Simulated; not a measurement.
# Run report: BNH₄, molecular dynamics (part 1 of 4)

- system: BNH₄
- method: RKS PBE-D4/6-31G*

It belongs to a series of runs on one base structure; here: dynamics from the start. Figures and captions count atoms from 1; the log counts them from 0 in places.

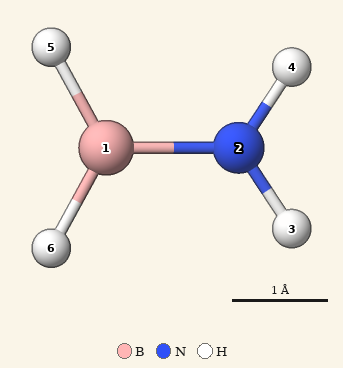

*The starting structure (ball-and-stick view, seen on its broad side; atoms are numbered from 1 in the order of the input).*

Bond lengths as drawn: B–H 1.21 Å, B–N 1.40 Å and H–N 1.02 Å.

**The input**
```yaml
crystal:
  periodic: [false, false, false]
  atoms:
    - { symbol: B, position_ang: [0.0, 0.0, 0.061001] }
    - { symbol: "N", position_ang: [0.0, 0.0, 1.458631] }
    - { symbol: H, position_ang: [-0.843086, -0.109508, 2.019397] }
    - { symbol: H, position_ang: [0.843086, 0.109508, 2.019397] }
    - { symbol: H, position_ang: [1.049267, 0.136299, -0.519213] }
    - { symbol: H, position_ang: [-1.049267, -0.136299, -0.519213] }
basis:
  gaussian: { orbitals: "6-31G*" }
hamiltonian:
  xc: pbe
  dispersion: d4
md:
  timestep: 0.5
  n_steps: 300
  ensemble: nvt_langevin
  temperature: 300.0
  initial_velocities: maxwell_boltzmann
  seed: 471779
  friction: 0.001
  masses: [{ species: H, mass: 3.016 }]
```

Run on 1 thread of Intel Xeon (Granite Rapids), 32 GiB of memory available, shared host.

Launched with:
```bash
dft run input.yaml --threads 1 --pin off --max-ram 2048MiB --backend cpu --events-out ev --progress --plain --runs-dir out
```

**Log**
```
Engine: dft, x86_64-unknown-linux-gnu
Functional definition: PBE
  parameter kappa = 0.804
  parameter beta = 0.06672455060314922
  exchange = pbe_x(kappa = kappa, mu = beta*pi^2/3)
  correlation = pbe_c(beta = beta)
505 factors; their error is unknown
mean field evaluation 1: about -2223.1005 eV, gradient 5.3e1 eV
mean field evaluation 2: about -2207.2592 eV, gradient 9.3e1 eV
mean field evaluation 4: about -2228.8419 eV, gradient 3.8e0 eV
mean field evaluation 8: about -2228.8516 eV, gradient 2.3e-2 eV
mean field -2228.85158460 eV, -81.9087849641 hartree, gradient 4.9e-5 eV, S^2 0.000000; 0 other end points of the search recorded, 0 dependent functions left out
the calculation of the forces begins
reference -2228.85160595 eV, -81.9087857489 hartree; 8, 8 occupied and 30, 30 virtual orbitals, 505 factors
md step     0: t =     0.00 fs  T =   250.0 K  F+E_penalty+E_count = -2228.89759748 eV  E_kin = 0.193890 eV  (23 SCF iters)
these checks for a lower state are left out or cut short: starts, cluster_reference, orbital_swaps, neighbouring_geometries, increment
505 factors; their error is unknown
mean field evaluation 16: about -2228.8769 eV, gradient 9.1e-4 eV
mean field -2228.84711018 eV, -81.9086205322 hartree, gradient 2.7e-5 eV, S^2 0.000000; 0 other end points of the search recorded, 0 dependent functions left out
the calculation of the forces begins
reference -2228.84713152 eV, -81.9086213164 hartree; 8, 8 occupied and 30, 30 virtual orbitals, 505 factors
md step     1: t =     0.50 fs  T =   245.8 K  F+E_penalty+E_count = -2228.89314429 eV  E_kin = 0.190619 eV  (26 SCF iters)
[... from here on the SCF iterations and repeated set-up lines of each step are left out, up to the last step ...]
md step     2: t =     1.00 fs  T =   237.9 K  F+E_penalty+E_count = -2228.88046834 eV  E_kin = 0.184542 eV  (26 SCF iters)
md step     3: t =     1.50 fs  T =   216.2 K  F+E_penalty+E_count = -2228.86125457 eV  E_kin = 0.167679 eV  (26 SCF iters)
md step     4: t =     2.00 fs  T =   188.3 K  F+E_penalty+E_count = -2228.83811758 eV  E_kin = 0.146008 eV  (27 SCF iters)
md step     5: t =     2.50 fs  T =   161.4 K  F+E_penalty+E_count = -2228.81405936 eV  E_kin = 0.125180 eV  (27 SCF iters)
md step     6: t =     3.00 fs  T =   132.8 K  F+E_penalty+E_count = -2228.79204781 eV  E_kin = 0.102967 eV  (26 SCF iters)
md step     7: t =     3.50 fs  T =   111.3 K  F+E_penalty+E_count = -2228.77489872 eV  E_kin = 0.086332 eV  (28 SCF iters)
md step     8: t =     4.00 fs  T =   101.9 K  F+E_penalty+E_count = -2228.76476868 eV  E_kin = 0.079015 eV  (28 SCF iters)
md step     9: t =     4.50 fs  T =   101.0 K  F+E_penalty+E_count = -2228.76225587 eV  E_kin = 0.078329 eV  (20 SCF iters)
md step    10: t =     5.00 fs  T =   111.5 K  F+E_penalty+E_count = -2228.76736964 eV  E_kin = 0.086448 eV  (28 SCF iters)
md step    11: t =     5.50 fs  T =   128.1 K  F+E_penalty+E_count = -2228.77951185 eV  E_kin = 0.099338 eV  (27 SCF iters)
md step    12: t =     6.00 fs  T =   146.9 K  F+E_penalty+E_count = -2228.79668547 eV  E_kin = 0.113894 eV  (27 SCF iters)
md step    13: t =     6.50 fs  T =   172.2 K  F+E_penalty+E_count = -2228.81657524 eV  E_kin = 0.133567 eV  (26 SCF iters)
md step    14: t =     7.00 fs  T =   200.9 K  F+E_penalty+E_count = -2228.83658907 eV  E_kin = 0.155795 eV  (26 SCF iters)
md step    15: t =     7.50 fs  T =   227.6 K  F+E_penalty+E_count = -2228.85353584 eV  E_kin = 0.176494 eV  (26 SCF iters)
md step    16: t =     8.00 fs  T =   243.7 K  F+E_penalty+E_count = -2228.86417099 eV  E_kin = 0.188971 eV  (26 SCF iters)
md step    17: t =     8.50 fs  T =   250.7 K  F+E_penalty+E_count = -2228.86638504 eV  E_kin = 0.194454 eV  (23 SCF iters)
md step    18: t =     9.00 fs  T =   241.6 K  F+E_penalty+E_count = -2228.85922752 eV  E_kin = 0.187357 eV  (26 SCF iters)
md step    19: t =     9.50 fs  T =   223.4 K  F+E_penalty+E_count = -2228.84379240 eV  E_kin = 0.173289 eV  (26 SCF iters)
md step    20: t =    10.00 fs  T =   196.0 K  F+E_penalty+E_count = -2228.82269115 eV  E_kin = 0.152005 eV  (26 SCF iters)
md step    21: t =    10.50 fs  T =   163.4 K  F+E_penalty+E_count = -2228.79991351 eV  E_kin = 0.126722 eV  (26 SCF iters)
md step    22: t =    11.00 fs  T =   138.4 K  F+E_penalty+E_count = -2228.77956484 eV  E_kin = 0.107305 eV  (27 SCF iters)
md step    23: t =    11.50 fs  T =   114.1 K  F+E_penalty+E_count = -2228.76553468 eV  E_kin = 0.088505 eV  (27 SCF iters)
md step    24: t =    12.00 fs  T =   104.5 K  F+E_penalty+E_count = -2228.76099131 eV  E_kin = 0.081056 eV  (28 SCF iters)
md step    25: t =    12.50 fs  T =   111.5 K  F+E_penalty+E_count = -2228.76610509 eV  E_kin = 0.086479 eV  (28 SCF iters)
md step    26: t =    13.00 fs  T =   130.3 K  F+E_penalty+E_count = -2228.77961909 eV  E_kin = 0.101059 eV  (28 SCF iters)
md step    27: t =    13.50 fs  T =   151.9 K  F+E_penalty+E_count = -2228.79824916 eV  E_kin = 0.117786 eV  (27 SCF iters)
md step    28: t =    14.00 fs  T =   178.5 K  F+E_penalty+E_count = -2228.81794542 eV  E_kin = 0.138414 eV  (27 SCF iters)
md step    29: t =    14.50 fs  T =   201.4 K  F+E_penalty+E_count = -2228.83546568 eV  E_kin = 0.156212 eV  (27 SCF iters)
md step    30: t =    15.00 fs  T =   220.9 K  F+E_penalty+E_count = -2228.84805690 eV  E_kin = 0.171356 eV  (27 SCF iters)
md step    31: t =    15.50 fs  T =   239.2 K  F+E_penalty+E_count = -2228.85393414 eV  E_kin = 0.185508 eV  (27 SCF iters)
md step    32: t =    16.00 fs  T =   239.1 K  F+E_penalty+E_count = -2228.85247264 eV  E_kin = 0.185464 eV  (27 SCF iters)
md step    33: t =    16.50 fs  T =   225.3 K  F+E_penalty+E_count = -2228.84430041 eV  E_kin = 0.174734 eV  (27 SCF iters)
md step    34: t =    17.00 fs  T =   201.4 K  F+E_penalty+E_count = -2228.83156998 eV  E_kin = 0.156217 eV  (26 SCF iters)
md step    35: t =    17.50 fs  T =   180.4 K  F+E_penalty+E_count = -2228.81694518 eV  E_kin = 0.139923 eV  (23 SCF iters)
md step    36: t =    18.00 fs  T =   158.8 K  F+E_penalty+E_count = -2228.80263418 eV  E_kin = 0.123132 eV  (27 SCF iters)
md step    37: t =    18.50 fs  T =   146.6 K  F+E_penalty+E_count = -2228.79081761 eV  E_kin = 0.113724 eV  (27 SCF iters)
md step    38: t =    19.00 fs  T =   138.9 K  F+E_penalty+E_count = -2228.78318456 eV  E_kin = 0.107759 eV  (27 SCF iters)
md step    39: t =    19.50 fs  T =   133.5 K  F+E_penalty+E_count = -2228.78021808 eV  E_kin = 0.103544 eV  (27 SCF iters)
md step    40: t =    20.00 fs  T =   132.2 K  F+E_penalty+E_count = -2228.78246725 eV  E_kin = 0.102526 eV  (27 SCF iters)
md step    41: t =    20.50 fs  T =   142.1 K  F+E_penalty+E_count = -2228.78998701 eV  E_kin = 0.110183 eV  (27 SCF iters)
md step    42: t =    21.00 fs  T =   157.9 K  F+E_penalty+E_count = -2228.80165597 eV  E_kin = 0.122487 eV  (27 SCF iters)
md step    43: t =    21.50 fs  T =   174.0 K  F+E_penalty+E_count = -2228.81624064 eV  E_kin = 0.134954 eV  (27 SCF iters)
md step    44: t =    22.00 fs  T =   190.0 K  F+E_penalty+E_count = -2228.83200939 eV  E_kin = 0.147354 eV  (27 SCF iters)
md step    45: t =    22.50 fs  T =   215.2 K  F+E_penalty+E_count = -2228.84708329 eV  E_kin = 0.166919 eV  (26 SCF iters)
md step    46: t =    23.00 fs  T =   228.7 K  F+E_penalty+E_count = -2228.85902935 eV  E_kin = 0.177398 eV  (26 SCF iters)
md step    47: t =    23.50 fs  T =   236.2 K  F+E_penalty+E_count = -2228.86489997 eV  E_kin = 0.183156 eV  (26 SCF iters)
md step    48: t =    24.00 fs  T =   233.8 K  F+E_penalty+E_count = -2228.86278681 eV  E_kin = 0.181322 eV  (26 SCF iters)
md step    49: t =    24.50 fs  T =   222.8 K  F+E_penalty+E_count = -2228.85192677 eV  E_kin = 0.172795 eV  (26 SCF iters)
md step    50: t =    25.00 fs  T =   205.9 K  F+E_penalty+E_count = -2228.83299185 eV  E_kin = 0.159723 eV  (26 SCF iters)
md step    51: t =    25.50 fs  T =   177.7 K  F+E_penalty+E_count = -2228.80834589 eV  E_kin = 0.137837 eV  (26 SCF iters)
md step    52: t =    26.00 fs  T =   142.2 K  F+E_penalty+E_count = -2228.78213326 eV  E_kin = 0.110302 eV  (26 SCF iters)
md step    53: t =    26.50 fs  T =   119.5 K  F+E_penalty+E_count = -2228.75942625 eV  E_kin = 0.092709 eV  (22 SCF iters)
md step    54: t =    27.00 fs  T =    95.6 K  F+E_penalty+E_count = -2228.74517788 eV  E_kin = 0.074117 eV  (26 SCF iters)
md step    55: t =    27.50 fs  T =    92.3 K  F+E_penalty+E_count = -2228.74265566 eV  E_kin = 0.071575 eV  (20 SCF iters)
md step    56: t =    28.00 fs  T =   107.7 K  F+E_penalty+E_count = -2228.75269578 eV  E_kin = 0.083560 eV  (27 SCF iters)
md step    57: t =    28.50 fs  T =   132.6 K  F+E_penalty+E_count = -2228.77292920 eV  E_kin = 0.102810 eV  (26 SCF iters)
md step    58: t =    29.00 fs  T =   167.6 K  F+E_penalty+E_count = -2228.79869222 eV  E_kin = 0.129977 eV  (26 SCF iters)
md step    59: t =    29.50 fs  T =   206.3 K  F+E_penalty+E_count = -2228.82526164 eV  E_kin = 0.159963 eV  (26 SCF iters)
md step    60: t =    30.00 fs  T =   238.2 K  F+E_penalty+E_count = -2228.84793295 eV  E_kin = 0.184758 eV  (26 SCF iters)
md step    61: t =    30.50 fs  T =   263.5 K  F+E_penalty+E_count = -2228.86320157 eV  E_kin = 0.204322 eV  (26 SCF iters)
md step    62: t =    31.00 fs  T =   270.4 K  F+E_penalty+E_count = -2228.86920551 eV  E_kin = 0.209674 eV  (26 SCF iters)
md step    63: t =    31.50 fs  T =   260.9 K  F+E_penalty+E_count = -2228.86552446 eV  E_kin = 0.202310 eV  (27 SCF iters)
md step    64: t =    32.00 fs  T =   249.3 K  F+E_penalty+E_count = -2228.85335207 eV  E_kin = 0.193353 eV  (27 SCF iters)
md step    65: t =    32.50 fs  T =   227.7 K  F+E_penalty+E_count = -2228.83487584 eV  E_kin = 0.176567 eV  (27 SCF iters)
md step    66: t =    33.00 fs  T =   199.3 K  F+E_penalty+E_count = -2228.81260143 eV  E_kin = 0.154546 eV  (27 SCF iters)
md step    67: t =    33.50 fs  T =   169.0 K  F+E_penalty+E_count = -2228.78916977 eV  E_kin = 0.131071 eV  (27 SCF iters)
md step    68: t =    34.00 fs  T =   141.0 K  F+E_penalty+E_count = -2228.76745828 eV  E_kin = 0.109386 eV  (27 SCF iters)
md step    69: t =    34.50 fs  T =   123.4 K  F+E_penalty+E_count = -2228.75000821 eV  E_kin = 0.095693 eV  (27 SCF iters)
md step    70: t =    35.00 fs  T =   108.3 K  F+E_penalty+E_count = -2228.73851787 eV  E_kin = 0.084005 eV  (23 SCF iters)
md step    71: t =    35.50 fs  T =    98.2 K  F+E_penalty+E_count = -2228.73394621 eV  E_kin = 0.076149 eV  (28 SCF iters)
md step    72: t =    36.00 fs  T =   104.3 K  F+E_penalty+E_count = -2228.73723909 eV  E_kin = 0.080907 eV  (28 SCF iters)
md step    73: t =    36.50 fs  T =   118.0 K  F+E_penalty+E_count = -2228.74796144 eV  E_kin = 0.091517 eV  (28 SCF iters)
md step    74: t =    37.00 fs  T =   139.5 K  F+E_penalty+E_count = -2228.76471387 eV  E_kin = 0.108168 eV  (28 SCF iters)
md step    75: t =    37.50 fs  T =   164.1 K  F+E_penalty+E_count = -2228.78588826 eV  E_kin = 0.127307 eV  (27 SCF iters)
md step    76: t =    38.00 fs  T =   190.5 K  F+E_penalty+E_count = -2228.80899633 eV  E_kin = 0.147742 eV  (27 SCF iters)
md step    77: t =    38.50 fs  T =   222.0 K  F+E_penalty+E_count = -2228.83165899 eV  E_kin = 0.172168 eV  (27 SCF iters)
md step    78: t =    39.00 fs  T =   246.9 K  F+E_penalty+E_count = -2228.85117189 eV  E_kin = 0.191486 eV  (27 SCF iters)
md step    79: t =    39.50 fs  T =   264.7 K  F+E_penalty+E_count = -2228.86475697 eV  E_kin = 0.205318 eV  (27 SCF iters)
md step    80: t =    40.00 fs  T =   269.8 K  F+E_penalty+E_count = -2228.87037995 eV  E_kin = 0.209216 eV  (27 SCF iters)
md step    81: t =    40.50 fs  T =   264.5 K  F+E_penalty+E_count = -2228.86732291 eV  E_kin = 0.205098 eV  (27 SCF iters)
md step    82: t =    41.00 fs  T =   248.6 K  F+E_penalty+E_count = -2228.85636605 eV  E_kin = 0.192839 eV  (27 SCF iters)
md step    83: t =    41.50 fs  T =   221.8 K  F+E_penalty+E_count = -2228.83965313 eV  E_kin = 0.171983 eV  (26 SCF iters)
md step    84: t =    42.00 fs  T =   197.2 K  F+E_penalty+E_count = -2228.82055502 eV  E_kin = 0.152956 eV  (27 SCF iters)
md step    85: t =    42.50 fs  T =   170.9 K  F+E_penalty+E_count = -2228.80259229 eV  E_kin = 0.132566 eV  (26 SCF iters)
md step    86: t =    43.00 fs  T =   149.6 K  F+E_penalty+E_count = -2228.78904414 eV  E_kin = 0.115987 eV  (26 SCF iters)
md step    87: t =    43.50 fs  T =   148.5 K  F+E_penalty+E_count = -2228.78206197 eV  E_kin = 0.115150 eV  (26 SCF iters)
md step    88: t =    44.00 fs  T =   150.3 K  F+E_penalty+E_count = -2228.78253616 eV  E_kin = 0.116553 eV  (22 SCF iters)
md step    89: t =    44.50 fs  T =   163.2 K  F+E_penalty+E_count = -2228.79001163 eV  E_kin = 0.126558 eV  (26 SCF iters)
md step    90: t =    45.00 fs  T =   179.1 K  F+E_penalty+E_count = -2228.80167989 eV  E_kin = 0.138867 eV  (26 SCF iters)
md step    91: t =    45.50 fs  T =   194.4 K  F+E_penalty+E_count = -2228.81428497 eV  E_kin = 0.150732 eV  (26 SCF iters)
md step    92: t =    46.00 fs  T =   208.0 K  F+E_penalty+E_count = -2228.82536240 eV  E_kin = 0.161329 eV  (26 SCF iters)
md step    93: t =    46.50 fs  T =   222.0 K  F+E_penalty+E_count = -2228.83253389 eV  E_kin = 0.172207 eV  (26 SCF iters)
md step    94: t =    47.00 fs  T =   224.3 K  F+E_penalty+E_count = -2228.83406620 eV  E_kin = 0.173932 eV  (26 SCF iters)
md step    95: t =    47.50 fs  T =   218.1 K  F+E_penalty+E_count = -2228.82974222 eV  E_kin = 0.169168 eV  (26 SCF iters)
md step    96: t =    48.00 fs  T =   204.3 K  F+E_penalty+E_count = -2228.82074541 eV  E_kin = 0.158453 eV  (26 SCF iters)
md step    97: t =    48.50 fs  T =   187.4 K  F+E_penalty+E_count = -2228.80882687 eV  E_kin = 0.145304 eV  (26 SCF iters)
md step    98: t =    49.00 fs  T =   171.0 K  F+E_penalty+E_count = -2228.79569515 eV  E_kin = 0.132590 eV  (26 SCF iters)
md step    99: t =    49.50 fs  T =   154.0 K  F+E_penalty+E_count = -2228.78331578 eV  E_kin = 0.119458 eV  (27 SCF iters)
md step   100: t =    50.00 fs  T =   141.0 K  F+E_penalty+E_count = -2228.77393313 eV  E_kin = 0.109321 eV  (27 SCF iters)
md step   101: t =    50.50 fs  T =   137.4 K  F+E_penalty+E_count = -2228.76907384 eV  E_kin = 0.106526 eV  (27 SCF iters)
md step   102: t =    51.00 fs  T =   139.4 K  F+E_penalty+E_count = -2228.76909792 eV  E_kin = 0.108098 eV  (27 SCF iters)
md step   103: t =    51.50 fs  T =   143.5 K  F+E_penalty+E_count = -2228.77419658 eV  E_kin = 0.111265 eV  (27 SCF iters)
md step   104: t =    52.00 fs  T =   154.9 K  F+E_penalty+E_count = -2228.78419226 eV  E_kin = 0.120152 eV  (26 SCF iters)
md step   105: t =    52.50 fs  T =   174.2 K  F+E_penalty+E_count = -2228.79760373 eV  E_kin = 0.135123 eV  (23 SCF iters)
md step   106: t =    53.00 fs  T =   193.2 K  F+E_penalty+E_count = -2228.81217023 eV  E_kin = 0.149843 eV  (27 SCF iters)
md step   107: t =    53.50 fs  T =   208.7 K  F+E_penalty+E_count = -2228.82593901 eV  E_kin = 0.161836 eV  (26 SCF iters)
md step   108: t =    54.00 fs  T =   219.4 K  F+E_penalty+E_count = -2228.83695468 eV  E_kin = 0.170128 eV  (27 SCF iters)
md step   109: t =    54.50 fs  T =   225.4 K  F+E_penalty+E_count = -2228.84317414 eV  E_kin = 0.174834 eV  (27 SCF iters)
md step   110: t =    55.00 fs  T =   231.0 K  F+E_penalty+E_count = -2228.84359365 eV  E_kin = 0.179161 eV  (27 SCF iters)
md step   111: t =    55.50 fs  T =   224.4 K  F+E_penalty+E_count = -2228.83801933 eV  E_kin = 0.174065 eV  (27 SCF iters)
md step   112: t =    56.00 fs  T =   210.7 K  F+E_penalty+E_count = -2228.82698026 eV  E_kin = 0.163413 eV  (27 SCF iters)
md step   113: t =    56.50 fs  T =   193.9 K  F+E_penalty+E_count = -2228.81159190 eV  E_kin = 0.150387 eV  (27 SCF iters)
md step   114: t =    57.00 fs  T =   169.5 K  F+E_penalty+E_count = -2228.79404835 eV  E_kin = 0.131427 eV  (27 SCF iters)
md step   115: t =    57.50 fs  T =   148.1 K  F+E_penalty+E_count = -2228.77781162 eV  E_kin = 0.114830 eV  (27 SCF iters)
md step   116: t =    58.00 fs  T =   135.5 K  F+E_penalty+E_count = -2228.76557225 eV  E_kin = 0.105098 eV  (27 SCF iters)
md step   117: t =    58.50 fs  T =   125.4 K  F+E_penalty+E_count = -2228.75911131 eV  E_kin = 0.097270 eV  (27 SCF iters)
md step   118: t =    59.00 fs  T =   126.3 K  F+E_penalty+E_count = -2228.75974702 eV  E_kin = 0.097943 eV  (28 SCF iters)
md step   119: t =    59.50 fs  T =   132.2 K  F+E_penalty+E_count = -2228.76733698 eV  E_kin = 0.102500 eV  (28 SCF iters)
md step   120: t =    60.00 fs  T =   147.3 K  F+E_penalty+E_count = -2228.78086886 eV  E_kin = 0.114258 eV  (28 SCF iters)
md step   121: t =    60.50 fs  T =   174.2 K  F+E_penalty+E_count = -2228.79832278 eV  E_kin = 0.135134 eV  (28 SCF iters)
md step   122: t =    61.00 fs  T =   201.9 K  F+E_penalty+E_count = -2228.81697014 eV  E_kin = 0.156588 eV  (23 SCF iters)
md step   123: t =    61.50 fs  T =   227.8 K  F+E_penalty+E_count = -2228.83368148 eV  E_kin = 0.176642 eV  (27 SCF iters)
md step   124: t =    62.00 fs  T =   243.1 K  F+E_penalty+E_count = -2228.84589730 eV  E_kin = 0.188523 eV  (27 SCF iters)
md step   125: t =    62.50 fs  T =   246.2 K  F+E_penalty+E_count = -2228.85198973 eV  E_kin = 0.190971 eV  (27 SCF iters)
md step   126: t =    63.00 fs  T =   245.8 K  F+E_penalty+E_count = -2228.85139020 eV  E_kin = 0.190639 eV  (27 SCF iters)
md step   127: t =    63.50 fs  T =   233.9 K  F+E_penalty+E_count = -2228.84418498 eV  E_kin = 0.181400 eV  (27 SCF iters)
md step   128: t =    64.00 fs  T =   220.8 K  F+E_penalty+E_count = -2228.83124002 eV  E_kin = 0.171248 eV  (27 SCF iters)
md step   129: t =    64.50 fs  T =   195.2 K  F+E_penalty+E_count = -2228.81417044 eV  E_kin = 0.151367 eV  (27 SCF iters)
md step   130: t =    65.00 fs  T =   173.6 K  F+E_penalty+E_count = -2228.79510503 eV  E_kin = 0.134644 eV  (27 SCF iters)
md step   131: t =    65.50 fs  T =   150.2 K  F+E_penalty+E_count = -2228.77629592 eV  E_kin = 0.116519 eV  (26 SCF iters)
md step   132: t =    66.00 fs  T =   127.3 K  F+E_penalty+E_count = -2228.76013160 eV  E_kin = 0.098762 eV  (27 SCF iters)
md step   133: t =    66.50 fs  T =   111.4 K  F+E_penalty+E_count = -2228.74908076 eV  E_kin = 0.086374 eV  (28 SCF iters)
md step   134: t =    67.00 fs  T =   107.1 K  F+E_penalty+E_count = -2228.74517795 eV  E_kin = 0.083072 eV  (28 SCF iters)
md step   135: t =    67.50 fs  T =   111.0 K  F+E_penalty+E_count = -2228.74880157 eV  E_kin = 0.086072 eV  (28 SCF iters)
md step   136: t =    68.00 fs  T =   126.1 K  F+E_penalty+E_count = -2228.75905123 eV  E_kin = 0.097814 eV  (28 SCF iters)
md step   137: t =    68.50 fs  T =   145.5 K  F+E_penalty+E_count = -2228.77486891 eV  E_kin = 0.112807 eV  (27 SCF iters)
md step   138: t =    69.00 fs  T =   168.9 K  F+E_penalty+E_count = -2228.79413733 eV  E_kin = 0.130987 eV  (27 SCF iters)
md step   139: t =    69.50 fs  T =   190.8 K  F+E_penalty+E_count = -2228.81390178 eV  E_kin = 0.148002 eV  (23 SCF iters)
md step   140: t =    70.00 fs  T =   221.4 K  F+E_penalty+E_count = -2228.83212713 eV  E_kin = 0.171714 eV  (26 SCF iters)
md step   141: t =    70.50 fs  T =   240.6 K  F+E_penalty+E_count = -2228.84645408 eV  E_kin = 0.186589 eV  (26 SCF iters)
md step   142: t =    71.00 fs  T =   253.2 K  F+E_penalty+E_count = -2228.85443997 eV  E_kin = 0.196353 eV  (26 SCF iters)
md step   143: t =    71.50 fs  T =   258.1 K  F+E_penalty+E_count = -2228.85502293 eV  E_kin = 0.200188 eV  (26 SCF iters)
md step   144: t =    72.00 fs  T =   249.0 K  F+E_penalty+E_count = -2228.84836724 eV  E_kin = 0.193151 eV  (26 SCF iters)
md step   145: t =    72.50 fs  T =   235.5 K  F+E_penalty+E_count = -2228.83540821 eV  E_kin = 0.182678 eV  (26 SCF iters)
md step   146: t =    73.00 fs  T =   213.6 K  F+E_penalty+E_count = -2228.81795866 eV  E_kin = 0.165665 eV  (26 SCF iters)
md step   147: t =    73.50 fs  T =   193.1 K  F+E_penalty+E_count = -2228.79889815 eV  E_kin = 0.149724 eV  (26 SCF iters)
md step   148: t =    74.00 fs  T =   170.2 K  F+E_penalty+E_count = -2228.78121880 eV  E_kin = 0.132013 eV  (26 SCF iters)
md step   149: t =    74.50 fs  T =   149.2 K  F+E_penalty+E_count = -2228.76773555 eV  E_kin = 0.115688 eV  (27 SCF iters)
md step   150: t =    75.00 fs  T =   134.0 K  F+E_penalty+E_count = -2228.76068361 eV  E_kin = 0.103923 eV  (27 SCF iters)
```

The PBE-D4/6-31G* dynamics run behind this (6 atoms in its input) needed 86 s of wall time on one thread of Intel Xeon 6975P-C (Granite Rapids). The machine was shared, so the time is rough. The program was a development build.
